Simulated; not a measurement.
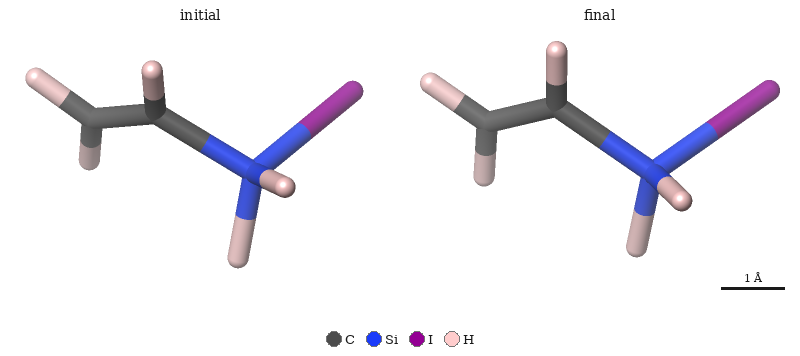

The structure of C$_{2}$H$_{5}$ISi (coarse preliminary run) before (left) and after (right) a relaxation, at one scale.

A stick model, seen from a free direction.

The start comes from a force field.

The calculation used RKS PBE-D4/def2-SVP.

The input:
```yaml
crystal:
  periodic: [false, false, false]
  atoms:
    - {symbol: C, position_ang: [0.061100, 1.511100, -0.345700]}
    - {symbol: C, position_ang: [0.495100, 0.305400, -0.403500]}
    - {symbol: Si, position_ang: [-0.123300, -1.132000, 0.551500]}
    - {symbol: I, position_ang: [-1.718900, -2.284700, -0.759600]}
    - {symbol: H, position_ang: [0.441500, 2.330300, -0.998600]}
    - {symbol: H, position_ang: [-0.815500, 1.856000, 0.285900]}
    - {symbol: H, position_ang: [1.352700, 0.081900, -1.062800]}
    - {symbol: H, position_ang: [1.077400, -2.041700, 0.822500]}
    - {symbol: H, position_ang: [-0.681600, -0.672500, 1.893200]}
basis:
  gaussian: {orbitals: def2-SVP}
hamiltonian: {xc: pbe, dispersion: d4}
relax: {f_tol: 0.03, max_steps: 200}
```

Launched with:
```bash
dft run in.yaml --threads 4 --pin off --events-out ev --progress --plain --max-ram 10444MiB
```

### What changed between the two?

The largest moves after the best rigid fit, 0.38 Å, are those of H6 and H7. By element the largest moves are H 0.38 Å, I 0.35 Å, C 0.12 Å, Si 0.02 Å. Near-neighbour distances that change, for instance: Si3–I4 2.365 → 2.479 Å, C1–C2 1.283 → 1.349 Å, C2–Si3 1.833 → 1.868 Å, C1–H6 1.134 → 1.104 Å. Among the angles between lasting bonds that change: C2–Si3–H8 107.1° → 112.2°, I4–Si3–H9 112.8° → 108.2°, H5–C1–H6 111.5° → 116.1°. Among other motions, groups turn about C2–Si3 by about 20°. After 7 geometry steps the energy has fallen by 7.42 kcal/mol. The largest force component goes from 4.7 to 0.014 eV/Å. Cost: 9 s on 4 threads of Arm Neoverse V1, on a shared host.
